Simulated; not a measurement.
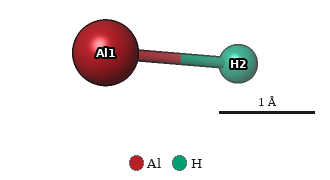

**Figure 1.** The structure (ball-and-stick view, seen at an oblique angle; atoms are numbered from 1 in the order of the input). Sticks mark near contacts. Bond lengths as drawn: Al–H 1.61 Å.

## Single-point calculation, with input and output: AlH

AlH, computed with BLYP/cc-pVTZ, RKS, dispersion D3(BJ).

Input file:
```yaml
crystal:
  periodic: [false, false, false]
  atoms:
    - symbol: Al
      position_ang: [0.000000, 0.000000, -0.806740]
    - symbol: H
      position_ang: [0.000000, 0.000000, 0.806740]
basis:
  gaussian:
    orbitals: cc-pVTZ
    ghost_atoms: [{symbol: Si, position_ang: [-2.232430, 1.928880, 2.023170]}, {symbol: S, position_ang: [-0.545700, 2.748290, 2.476790]}]
magnetization:
  spin_polarized: false
  initial_magnetization: 0
hamiltonian:
  xc: {name: BLYP}
  dispersion: d3bj
```

Run on 1 thread of Intel Xeon @ 2.50GHz (Skylake/Cascade Lake), 189 GiB of memory available, shared host.

Launched with:
```bash
dft run in.yaml --threads 1 --pin off --max-ram 2610MiB --events-out events.jsonl --progress --plain --runs-dir runs
```

What the program printed:
```
Functional definition: BLYP
  name "BLYP"
  parameter beta = 0.0042
  parameter a = 0.04918
  parameter b = 0.132
  parameter c = 0.2533
  parameter d = 0.349
  exchange = b88_x(beta = beta)
  correlation = lyp_c(a = a, b = b, c = c, d = d)
767 factors; their error is unknown
mean field evaluation 1: about -6611.1445 eV, gradient 1.4e1 eV
mean field evaluation 2: about -6611.3536 eV, gradient 1.1e1 eV
mean field evaluation 4: about -6612.0032 eV, gradient 2.4e-1 eV
mean field evaluation 8: about -6611.9977 eV, gradient 6.0e-3 eV
mean field -6611.99774244 eV, -242.9864352616 hartree, gradient 4.9e-6 eV, S^2 0.000000; 0 other end points of the search recorded, 0 dependent functions left out
reference -6611.99800068 eV, -242.9864447517 hartree; 7, 7 occupied and 109, 109 virtual orbitals, 767 factors
Total energy: -6612.02723655 eV, -242.9875191501 hartree
```

Key numbers:

```tsv
quantity	value
outcome	converged
total energy	−242.987519 hartree
SCF energy	−242.986445 hartree
dispersion energy	−0.001074 hartree
basis functions	116
SCF solution under orbital rotations	stable
wall time	3.3 s
peak memory	0.13 GiB
```
